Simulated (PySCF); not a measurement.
```xyz
17

C    -2.0580   -0.4785   -1.7582
C    -1.0729   -0.7871   -0.9321
Si   -0.2438    0.3988    0.2673
N    -0.4588    2.0171   -0.3053
N    -0.8807    0.1535    1.8507
O     1.3478    0.0351    0.3927
Si    2.6114   -0.9621    0.4749
H    -2.4606    0.5202   -1.8023
H    -2.5097   -1.2000   -2.4235
H    -0.7059   -1.8063   -0.9261
H    -0.0988    2.7699    0.2602
H    -0.2600    2.2045   -1.2747
H    -1.8234    0.4472    2.0406
H    -0.2862    0.3442    2.6400
H     2.8497   -1.5122   -0.8610
H     3.7104   -0.1012    0.9126
H     2.3326   -2.0311    1.4346
```

Geometry: GFN2-xTB.

All numbers below come from PBE0/pcSseg-1, SCF density, gas phase, non-relativistic (PySCF 2.14.0).

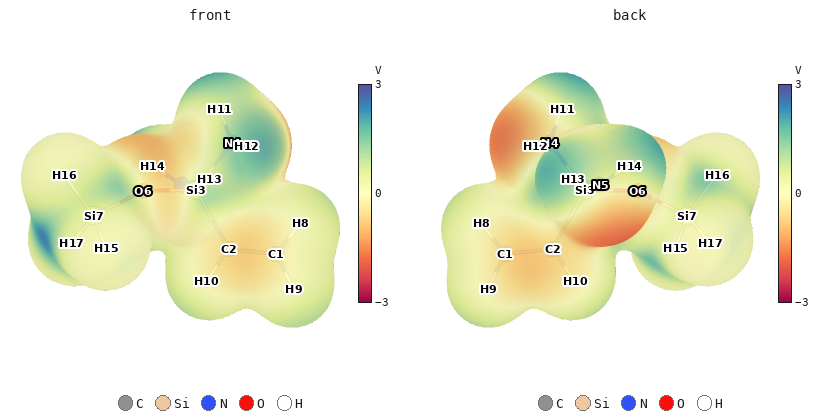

C2H10N2OSi2 (SMILES C=C[Si](N)(N)O[SiH3]). The electrostatic potential painted on the density surface at 0.004 e/bohr³, seen from the front and from behind; red is negative and blue positive.

### Which sites attract a positive test charge, and which a negative one?

A positive charge is drawn to the negative regions and a negative charge to the positive ones. The most negative region (about −1.8 V) lies over N5, the most positive (about +2.1 V) over Si7. N5 is a likely acceptor of a hydrogen bond.

Cost: the PBE0/pcSseg-1 NMR shielding run behind this (17 atoms in its input) took 67 s (wall time) on one thread of Arm Neoverse N1, with a peak memory of 0.83 GiB. The host was shared with other jobs.
